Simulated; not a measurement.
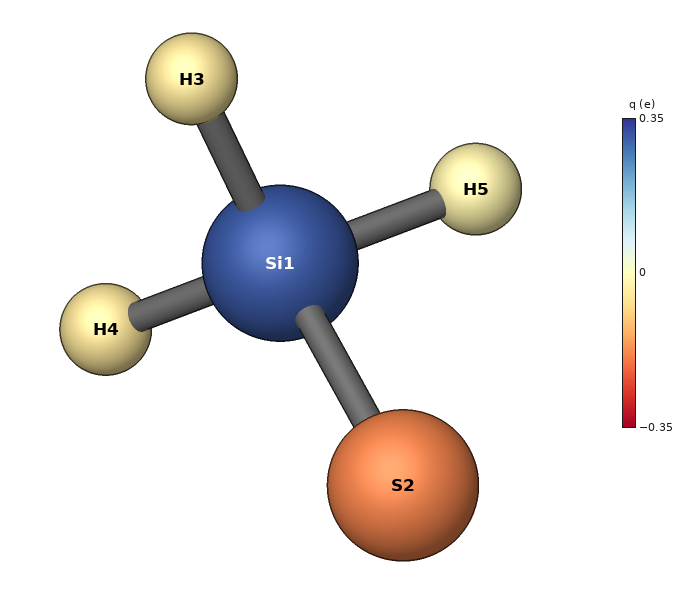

Atoms are coloured by their Mulliken charges. Charge 0, doublet. Geometry: atoms displaced at random (about 0.12 Å) from a stationary point of PBE0-D4. Level of theory: UKS PBE0-D4/def2-TZVPP.

List the Mulliken charges.

```tsv
atom	value (e)
Si1	0.31
S2	−0.18
H3	−0.05
H4	−0.05
H5	−0.03
```

Mulliken values depend strongly on the basis set and can even reverse the polarity of a bond.

The PBE0-D4/def2-TZVPP run behind this (5 atoms in its input) needed 13 s of wall time on 2 threads (processor not recorded). The program was a development build.
